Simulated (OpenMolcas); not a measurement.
**RbNa (SMILES [Na][Rb]) at CCSD/def2-SVP (Cholesky decomposition, core potential)**

What is the energy change on altering one bond length of RbNa at CCSD/def2-SVP (Cholesky decomposition, core potential)? 

The results are computed with OpenMolcas 26.06.

4 further runs of the same task are left out: 4 set aside as unsound or not needed.

## (1) The molecule

RbNa has 2 atoms, charge 0, and is taken as a singlet. SMILES: `[Na][Rb]`. The shape comes from GFN2-xTB, which is rough for such elements, and wasn't checked as a minimum.

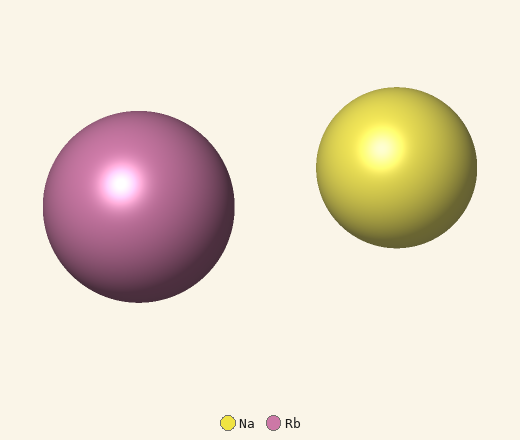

The structure, seen from a chosen angle (sodium yellow, rubidium pink).

## (2) The energy at CCSD/def2-SVP (Cholesky decomposition, core potential)

Input file mol.input:

```
&gateway
  basisset
  Na.def2-SVP....
  Na1 0.000000 0.000000 0.000000 angstrom
  End of Basis
  basisset
  Rb.def2-SVP....
  Rb2 0.000000 0.000000 3.278080 angstrom
  End of Basis

&seward
  high

&scf
  prorbitals=1 1

&chcc
  frozen=1
```

On the command line:

```bash
$ export MOLCAS_MEM=1860
$ pymolcas mol.input > mol.log
```

Standard output:

```text
--- Start Module: gateway ---
[...]
--- Stop Module: gateway /rc=_RC_ALL_IS_WELL_ ---
[...]
      Basis functions           39
[...]
--- Start Module: scf ---
[...]
       Convergence after   8 Iterations
[...]
::    Total SCF energy                               -185.5860528788
[...]
      Total spin, S                                     0.0000000000
[...]
      Total electronic charge=   20.000000
      Total            charge=   -0.000000
[...]
      Dipole Moment (debye):
      Origin of the operator (angstrom)=    0.0000    0.0000    2.5796
                   X=  1.3022E-14               Y= -2.7076E-15               Z=  3.7699E+00           Total=  3.7699E+00
      Quadrupole Moment (debye*angstrom):
[...]
--- Stop Module: scf /rc=_RC_ALL_IS_WELL_ ---
--- Start Module: chcc ---
[...]
--- Stop Module: chcc /rc=_RC_ALL_IS_WELL_ ---
[...]
```

Wall time 3.9 s (1 thread of AMD EPYC 9R14 (Zen 4), shared host).

## (3) The distorted shape

Input file mol.input:

```
&GATEWAY
  BASISSET
  Na.def2-SVP....
  Na1 0.000000 0.000000 -3.278120 angstrom
  End of Basis
  BASISSET
  Rb.def2-SVP....
  Rb2 0.000000 0.000000 3.278080 angstrom
  End of Basis

&SEWARD
  HIGH

&SCF
  PRORBITALS = 1 1

&CHCC
  FROZEN = 1
```

On the command line:

```bash
$ export MOLCAS_MEM=1860
$ pymolcas mol.input > mol.log
```

Standard output:

```text
--- Start Module: gateway ---
[...]
--- Stop Module: gateway /rc=_RC_ALL_IS_WELL_ ---
[...]
      Basis functions           39
[...]
--- Start Module: scf ---
[...]
       Convergence after  10 Iterations
[...]
::    Total SCF energy                               -185.5635207309
[...]
      Total spin, S                                     0.0000000000
[...]
      Total electronic charge=   20.000000
      Total            charge=   -0.000000
[...]
      Dipole Moment (debye):
      Origin of the operator (angstrom)=    0.0000    0.0000    1.8812
                   X= -4.9325E-15               Y=  1.7034E-14               Z=  6.4312E+00           Total=  6.4312E+00
      Quadrupole Moment (debye*angstrom):
[...]
--- Stop Module: scf /rc=_RC_ALL_IS_WELL_ ---
--- Start Module: chcc ---
[...]
--- Stop Module: chcc /rc=_RC_ALL_IS_WELL_ ---
[...]
```

It took 4.8 s on 1 thread of AMD EPYC 9R14 (Zen 4), shared host.

## (4) What came out

Level: CCSD/def2-SVP (Cholesky decomposition, core potential), 1 core orbital frozen.

```
                                                           quantity          value
                                          first shape: total energy  -185.67145 Eh
                    first shape: dipole moment (mean-field density)         3.77 D
                   first shape: HOMO energy (Hartree–Fock orbitals)       -3.98 eV
                   first shape: LUMO energy (Hartree–Fock orbitals)        0.11 eV
                 first shape: HOMO–LUMO gap (Hartree–Fock orbitals)        4.10 eV
            first shape: correlation energy (1 core orbital frozen)      -85.4 mEh
                                      distorted shape: total energy  -185.65450 Eh
                distorted shape: dipole moment (mean-field density)         6.43 D
               distorted shape: HOMO energy (Hartree–Fock orbitals)       -3.13 eV
               distorted shape: LUMO energy (Hartree–Fock orbitals)       -0.62 eV
             distorted shape: HOMO–LUMO gap (Hartree–Fock orbitals)        2.50 eV
        distorted shape: correlation energy (1 core orbital frozen)      -91.0 mEh
energy change with the Na1–Rb2 bond stretched from 3.278 to 6.556 Å       0.461 eV
```

In words: One bond (distorted shape) is far stretched, which a spin-restricted single reference describes badly; a broken-symmetry solution may lie lower. With the Na1–Rb2 bond stretched from 3.278 to 6.556 Å the energy rises by 0.46 eV (44.5 kJ/mol). The first shape isn't relaxed at this level, so the change isn't measured from a minimum. A restricted reference can't describe the breaking bond well at this length.
